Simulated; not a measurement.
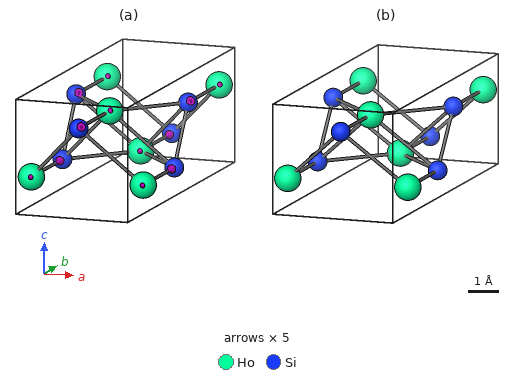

The structure of solid HoSi (built on the CrB type) before (left) and after (right) a relaxation, at one scale. The purple arrows give the displacements (the part carried along by the change of the cell is left out), magnified 5 times.

The picture is a ball-and-stick view of the conventional cell (2 times the calculation's cell), seen slightly off an axis. Lengths and directions refer to the drawn axes.

Theory: DFT PBE, scalar-relativistic, plane waves, PAW. Set-up: plane-wave cutoff 420 eV; k-point mesh 10 × 10 × 8; occupations gaussian; smearing width 0.05 eV; collinear spin; cell and atoms relaxed; force threshold 0.01 eV/Å; at most 60 steps.

What changed between the two?

The run was cut off at its time limit before the relaxation converged, so the last structure is only a point on the way. The largest moves relative to the cell, 0.11 Å, are those of Si atoms. By element the largest moves are Si 0.11 Å, Ho 0.04 Å. The drawn cell changes as follows: a 4.055 → 4.352 Å (+7.3 %), b 10.716 → 10.543 Å (−1.6 %), c 3.996 → 3.831 Å (−4.1 %); the volume changes by +1.2 %. Among the contacts that change: Ho–Ho 3.699 → 3.548 Å, Ho–Si 3.023 → 3.151 Å, Ho–Si 3.116 → 2.992 Å, Si–Si 2.424 → 2.478 Å. The space group stays Cmcm (No. 63). The energy falls by 51.2 meV per atom in 2 geometry steps. Largest force component: 0.71 eV/Å at the start, 0.16 eV/Å at the end. Pressure: 1.30 GPa at the start and 0.19 GPa at the end. Cost: 18 min on 2 threads of Arm Neoverse V2 (shared host), peak memory 2.1 GiB.

Limits of the set-up: 4f states are treated without a Hubbard U.
